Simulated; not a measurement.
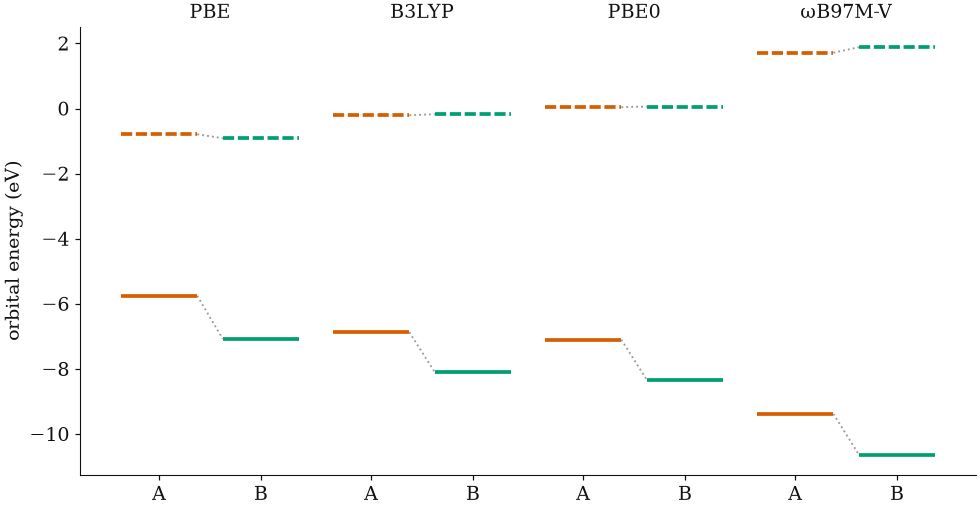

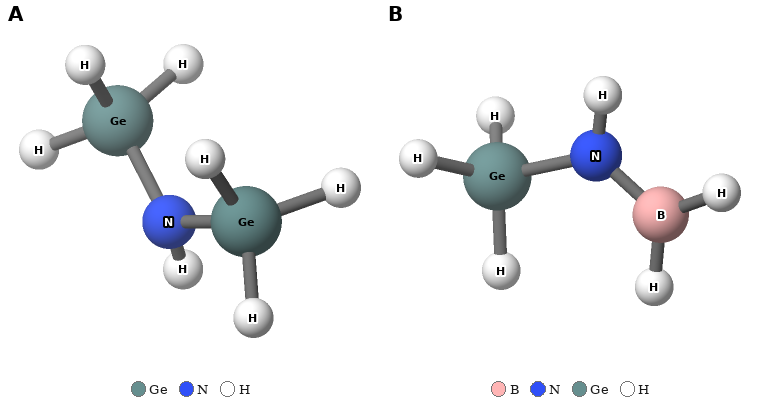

One change: A, Ge₂NH₇ (SMILES [GeH3][NH][GeH3]), becomes B, BGeNH₆ (SMILES B[NH][GeH3]). GeH₃ on N is replaced by BH₂. HOMO (solid) and LUMO (dashed) computed in def2-TZVPP at PBE0-D4/def2-TZVP geometries, both minima by their frequencies, gas phase. Empty levels above zero depend strongly on the basis.

### What does the change do to HOMO and LUMO?

PBE: the HOMO falls by 1.32 eV, the LUMO falls by 0.12 eV, and the separation goes from 4.96 to 6.17 eV. B3LYP: the HOMO falls by 1.23 eV, the LUMO rises by 0.03 eV, and the separation goes from 6.67 to 7.93 eV. PBE0: the HOMO falls by 1.23 eV, the LUMO rises by 0.02 eV, and the separation goes from 7.15 to 8.40 eV. ωB97M-V: the HOMO falls by 1.25 eV, the LUMO rises by 0.17 eV, and the separation goes from 11.10 to 12.52 eV.

### Do the functionals agree on the effect?

Not on every direction; the HOMO shift lies between −1.32 and −1.23 eV and the LUMO shift between −0.12 and 0.17 eV, while the separations themselves differ by up to 6.4 eV between functionals.
